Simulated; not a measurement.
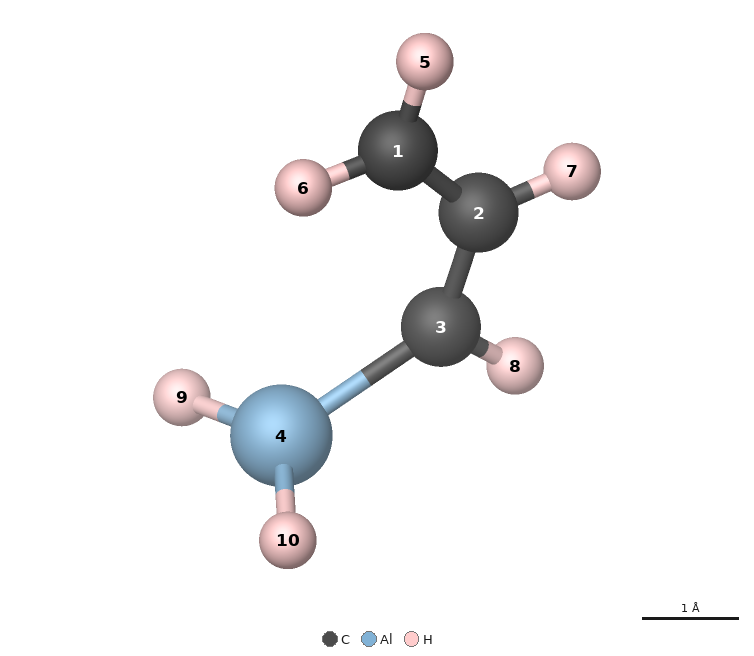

Numbered structure. State: charge +1, singlet. The computed structure is the end point of a PBE0-D4/def2-TZVP optimisation. No frequency run is at hand to confirm it as a minimum.

Describe the coordination of atom 1.

Answer. C1 has 3 neighbours (C2 at 1.37, H5 at 1.09, H6 at 1.09 Å); the arrangement is trigonal planar.

How are the neighbours of atom 2 arranged?

Answer. C2 has 3 neighbours (C1 at 1.37, C3 at 1.40, H7 at 1.09 Å); the arrangement is trigonal planar.

How are the neighbours of atom 4 arranged?

Answer. Al4 has 3 neighbours (C3 at 2.02, H9 at 1.57, H10 at 1.57 Å); the arrangement is trigonal planar.

What is the geometry at C3?

Answer. C3 has 3 neighbours (C2 at 1.40, Al4 at 2.02, H8 at 1.10 Å); the arrangement is trigonal planar.

What is the dihedral angle C1–C2–C3–Al4?

Answer. 0° in size, that is syn (eclipsed).

Run time: the PBE0-D4/def2-TZVP relaxation behind this (10 atoms in its input) took 2.1 min on 2 threads of Intel Xeon at 2.3 GHz. The host was shared, so the time is rough. The program was a development build.
